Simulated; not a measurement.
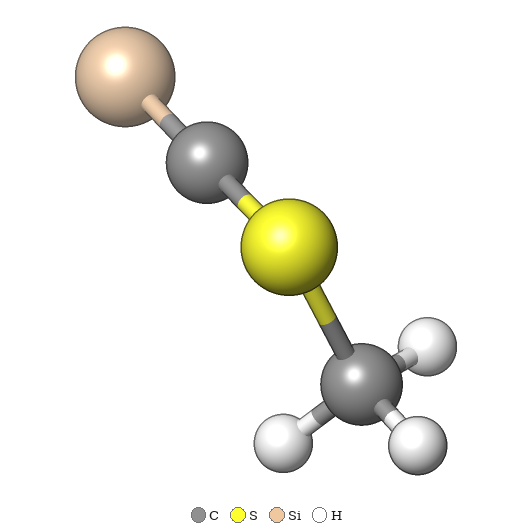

Charge −1, singlet. The computed structure is the end point of a PBE0-D4/def2-TZVPD optimisation. No frequency run is at hand to confirm it as a minimum. Method: RKS PBE0-D4/def2-TZVPPD.

What does the calculation give?

The species is C₂H₃SSi⁻.
- HOMO energy (Kohn–Sham orbital): −0.04 eV
- dispersion correction: −16.8 kJ/mol

The PBE0-D4/def2-TZVPPD run behind this (7 atoms in its input) took 4.7 s of wall time on 2 threads of Arm Neoverse V2. The host was shared, and the program was a development build.
